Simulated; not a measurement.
## Single-point calculation, with input and output: GdPd₃

- system: GdPd₃ (Pm-3m, 4 atoms in the cell)
- method: DFT LDA+U, scalar-relativistic, plane waves, PAW, Ueff = 6 eV on Gd f

The run did not end well. It belongs to a series of runs on one base structure; here: flat spin spiral, q = 0 GAMMA. Figures and captions count atoms from 1; the log counts them from 0 in places.

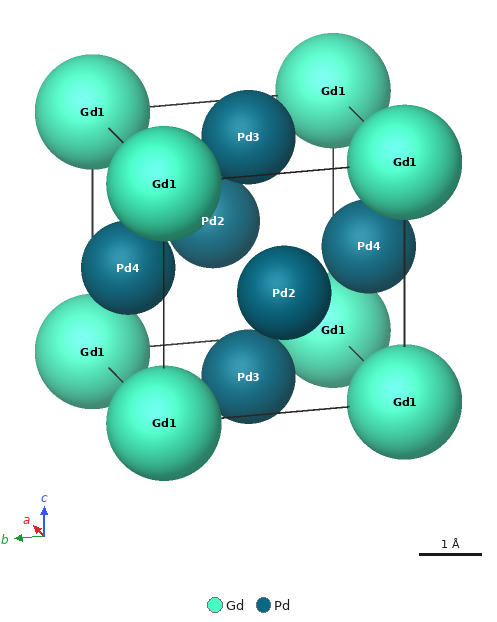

*The structure (spheres-only view of the cell of the calculation, seen at an oblique angle; atoms are numbered from 1 in the order of the input). An atom can appear more than once, as a periodic image.*

## Outcome

```json
{"quantity": "outcome", "value": "stopped at the time limit"}
{"quantity": "space group (tolerance 0.01 Å)", "value": "Pm-3m (221)"}
{"quantity": "hardware", "value": "4 threads of Arm Neoverse V2, 24 GiB of memory available, shared host"}
{"quantity": "wall time", "value": "6.1 min (CPU time 24 min)"}
{"quantity": "peak memory", "value": "6.1 GiB"}
```

## Diagnosis

The run was cut off by its time limit, so the output is incomplete.

## Input file
```yaml
crystal:
  lattice:
    - [4.0799977573, 0.0, 0.0]
    - [0.0, 4.0799977573, 0.0]
    - [0.0, 0.0, 4.0799977573]
  atoms:
    - { symbol: Gd, position: [0.0, 0.0, 0.0], spin: 7.7, spin_axis: [1.0, 0.0, 0.0] }
    - { symbol: Pd, position: [0.0, 0.5, 0.5] }
    - { symbol: Pd, position: [0.5, 0.5, 0.0] }
    - { symbol: Pd, position: [0.5, 0.0, 0.5] }
basis:
  ecutwfc: 420
  ecutrho_ratio: 4
kpoints:
  mp_grid: { grid: [8, 8, 8] }
hamiltonian:
  xc: lda
  hubbard: { sites: [{ species: Gd, l: f, u_eff: 6.0 }] }
scf:
  occupations: { method: gaussian, width: 0.05 }
  lower_state_search: "off"
output:
  forces: true
  stress: false
  eigenvalues: true
  populations: true
  hubbard: { sites: [{ species: Gd, l: f }] }
magnetization:
  noncollinear: true
  spin_orbit: false
  spin_spiral: { q: [0, 0, 0] }
```

Command:
```bash
dft run input.yaml --threads 4 --pin off --max-ram 9216MiB --backend cpu --events-out ev --progress --plain --runs-dir out
```

## Output
```
Warning: magnetization.spin_spiral: disabling space-group detection — beside a Hubbard shell, its report or a lock it is not worked out which of the operations that keep the spiral keep those too, and one that does not would average them into another order's, and files of the run's orbitals state none, so no spatial operation reduces the k-mesh or symmetrises the density; of a planar spiral with no Hubbard correction or report and no files of its own orbitals, on a mesh that holds points beside their negatives, k and −k, whose spinors are each other's conjugates with the components exchanged, are solved as one point, and the moment along z is held at nought; crystal.symmetry.detect: false solves the whole mesh
Gd: projections on atomic orbitals take those of the free atom [Kr 4d10] 4f7 5s2 5p6 5d1 6s2, of charge +0.00 (hamiltonian.pseudopotentials.projection_atoms); the dataset's partial waves leave at most 2.5e-4 of an orbital's norm unspanned inside its sphere
Pd: projections on atomic orbitals take those of the free atom [Ar 3d10] 4s2 4p6 4d10, of charge +0.00 (hamiltonian.pseudopotentials.projection_atoms); the dataset's partial waves leave at most 1.0e-5 of an orbital's norm unspanned inside its sphere
Engine: dft, aarch64-unknown-linux-gnu
Pseudopotentials: kind: paw
Pseudopotential: Gd, paw, valence charge 18, recommended cutoff 420 eV (normal), Gd.paw
Pseudopotential: Pd, paw, valence charge 18, recommended cutoff 420 eV (normal), Pd.paw
Functional definition: SPW92
  exchange = slater_x
  correlation = pw_c
Crystal: 4 atoms, lattice volume = 67.917 Å³
Basis set: ecut = 420 eV, 1357 PW (Γ)
Bands: 88, of which v1, the nominal top of the filled ones, is band 72 counted from 1 (71 counted from 0)
Symmetry: 1 space group operations
k-points: 512
Spin spiral: q = (0, 0, 0) of the reciprocal vectors; moments are told in the frame that turns with it, a site's in that at the site
Non-local potential: Gd, projectors of the file, l = 0: 3, l = 1: 2, l = 2: 2, l = 3: 3
Non-local potential: Pd, projectors of the file, l = 0: 2, l = 1: 2, l = 2: 2, l = 3: 1
PAW form: soft (Blöchl's): semilocal exchange-correlation on the pseudo side does not see the compensation charge
PAW frozen core: Gd, regenerated for the run's functional, and the local potential with it (the file was generated under x = pbe(κ = 0.804, μ = 0.2195149727645171), c = pbe(β = 0.06672455060314922))
PAW frozen core: Pd, regenerated for the run's functional, and the local potential with it (the file was generated under x = pbe(κ = 0.804, μ = 0.2195149727645171), c = pbe(β = 0.06672455060314922))
PAW one-centre angular grid: Gd, 590 points (default); XC on 64 Gauss nodes
PAW one-centre angular grid: Pd, 590 points (default); XC on 64 Gauss nodes
Initial density: superposition of atomic densities (chi_scale 0.1, normalization cell, long waves kept (reshape's long-wave potential 0.00 eV rms))
Starting moments: Σ|m| = 7.7 μB on 1 of 4 sites
Initial wavefunctions: pseudopotential atomic-orbital guess
Functional: x = slater, c = lda
SCF iter   1: F=—  HF=-29686.744133 eV  |F-HF|=—  |Δ(HF+E_count)|=         —  Δρ=8.48e-1  dr2=7.65e2  dr2_m=2.34e1  ethr=3.10e-3  |M|=1.42e0 ∫|m|=1.73e0 μB  |m|>n=0.0e0 m-floor=0.0e0 τ_xc=0.0e0  β_m=0.30  ⟨swp⟩=5.6  Hψ=146643  notcnv=0  defer=286
preconditioner: auto → Kerker (q_TF=auto, 2.755 Å⁻¹)  [metal: Δε(μ)=0.014 eV  Ē_g=7.829 eV  σ=0.050 eV  W_gap=0.16  n_scr=26 (ndim 8)  ℏωp=30.6 eV  f_vac=0.000  D(μ)=7.17/eV (n_scr^D=92)]
spin=Noncollinear: Kerker preconditioning applied to the charge; magnetization (m_x, m_y, m_z) channels mix plain (no charge-response kernel on spin).
SCF iter   2: F=—  HF=-29746.885089 eV  |F-HF|=—  |Δ(HF+E_count)|=    6.01e1  Δρ=9.43e-1  dr2=6.04e2  dr2_m=1.54e1  ethr=3.10e-3  |M|=7.22e-1 ∫|m|=7.69e-1 μB  |m|>n=0.0e0 m-floor=0.0e0 τ_xc=6.4e-25  β_m=0.30  ⟨swp⟩=10.5  Hψ=150687  notcnv=0  defer=4143
SCF iter   3: F=—  HF=-29660.341931 eV  |F-HF|=—  |Δ(HF+E_count)|=    8.65e1  Δρ=4.51e-1  dr2=1.22e1  dr2_m=3.17e1  ethr=3.10e-3  |M|=6.55e0 ∫|m|=6.75e0 μB  |m|>n=0.0e0 m-floor=0.0e0 τ_xc=1.6e-24  β_m=1.00  ⟨swp⟩=4.6  Hψ=110845  notcnv=0  defer=4068
SCF iter   4: F=—  HF=-29654.203879 eV  |F-HF|=—  |Δ(HF+E_count)|=    6.14e0  Δρ=1.03e-1  dr2=5.85e-1  dr2_m=1.64e0  ethr=3.10e-3  |M|=7.07e0 ∫|m|=7.30e0 μB  |m|>n=3.7e-5 m-floor=0.0e0 τ_xc=1.4e-23  β_m=1.00  ⟨swp⟩=4.0  Hψ=112050  notcnv=0  defer=2596
SCF iter   5: F=—  HF=-29657.779880 eV  |F-HF|=—  |Δ(HF+E_count)|=    3.58e0  Δρ=1.69e-2  dr2=1.31e-1  dr2_m=1.22e-2  ethr=8.12e-4  |M|=7.02e0 ∫|m|=7.22e0 μB  |m|>n=0.0e0 m-floor=0.0e0 τ_xc=1.1e-23  β_m=0.30  ⟨swp⟩=3.4  Hψ=88472  notcnv=0  defer=3780
Mixer restart at iter 5: flushing history
spin-set hold released at iteration 5 (site moments contracting): the magnetisation degrees of freedom join the quasi-Newton model from the next iteration; the mixer history was flushed
SCF iter   6: F=—  HF=-29660.808185 eV  |F-HF|=—  |Δ(HF+E_count)|=    3.03e0  Δρ=8.13e-3  dr2=4.06e-2  dr2_m=1.10e-3  ethr=1.82e-4  |M|=7.01e0 ∫|m|=7.24e0 μB  |m|>n=0.0e0 m-floor=0.0e0 τ_xc=6.2e-24  β_m=0.61  ⟨swp⟩=3.9  Hψ=82983  notcnv=0  defer=5481
SCF iter   7: F=—  HF=-29663.831818 eV  |F-HF|=—  |Δ(HF+E_count)|=    3.02e0  Δρ=6.67e-3  dr2=2.48e-2  dr2_m=1.02e-3  ethr=5.65e-5  |M|=7.00e0 ∫|m|=7.22e0 μB  |m|>n=0.0e0 m-floor=0.0e0 τ_xc=1.7e-24  β_m=0.54  ⟨swp⟩=5.0  Hψ=113500  notcnv=0  defer=5312
SCF iter   8: F=—  HF=-29663.811779 eV  |F-HF|=—  |Δ(HF+E_count)|=   2.00e-2  Δρ=3.26e-3  dr2=8.49e-4  dr2_m=1.66e-3  ethr=3.45e-5  |M|=7.00e0 ∫|m|=7.21e0 μB  |m|>n=0.0e0 m-floor=0.0e0 τ_xc=1.2e-24  β_m=0.66  ⟨swp⟩=3.1  Hψ=81882  notcnv=0  defer=4624
SCF iter   9: F=—  HF=-29663.812216 eV  |F-HF|=—  |Δ(HF+E_count)|=   4.36e-4  Δρ=1.20e-3  dr2=3.81e-4  dr2_m=2.22e-4  ethr=1.18e-6  |M|=7.00e0 ∫|m|=7.21e0 μB  |m|>n=0.0e0 m-floor=0.0e0 τ_xc=8.1e-25  β_m=0.83  ⟨swp⟩=2.1  Hψ=65224  notcnv=0  defer=4624
SCF iter  10: F=—  HF=-29663.812332 eV  |F-HF|=—  |Δ(HF+E_count)|=   1.17e-4  Δρ=3.62e-4  dr2=9.13e-5  dr2_m=4.73e-7  ethr=5.30e-7  |M|=7.00e0 ∫|m|=7.21e0 μB  |m|>n=0.0e0 m-floor=0.0e0 τ_xc=4.4e-24  β_m=0.82  ⟨swp⟩=2.4  Hψ=75233  notcnv=0  defer=4624
SCF iter  11: F=—  HF=-29663.812312 eV  |F-HF|=—  |Δ(HF+E_count)|=   2.02e-5  Δρ=1.21e-4  dr2=1.49e-5  dr2_m=1.76e-7  ethr=1.27e-7  |M|=7.00e0 ∫|m|=7.21e0 μB  |m|>n=0.0e0 m-floor=0.0e0 τ_xc=2.0e-23  β_m=0.91  ⟨swp⟩=2.5  Hψ=70648  notcnv=0  defer=4624
```

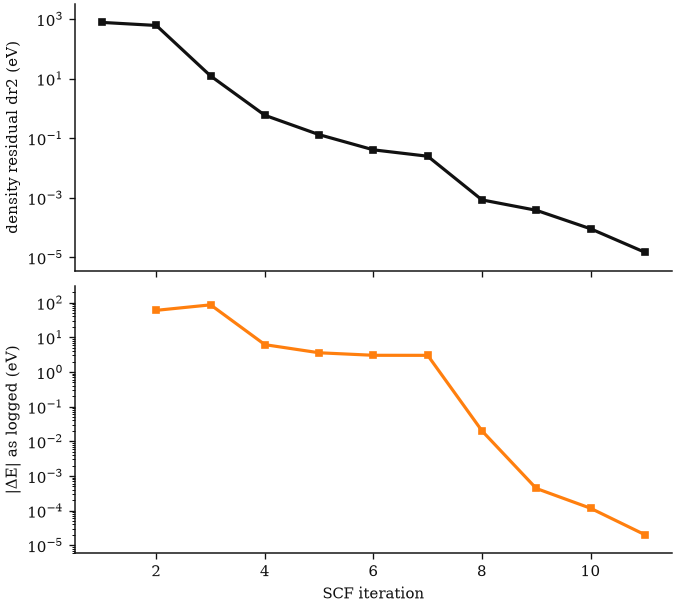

*Convergence of the self-consistent field: density residual dr2 and size of the energy change against the SCF iteration.*

The run ended after 11 iterations.
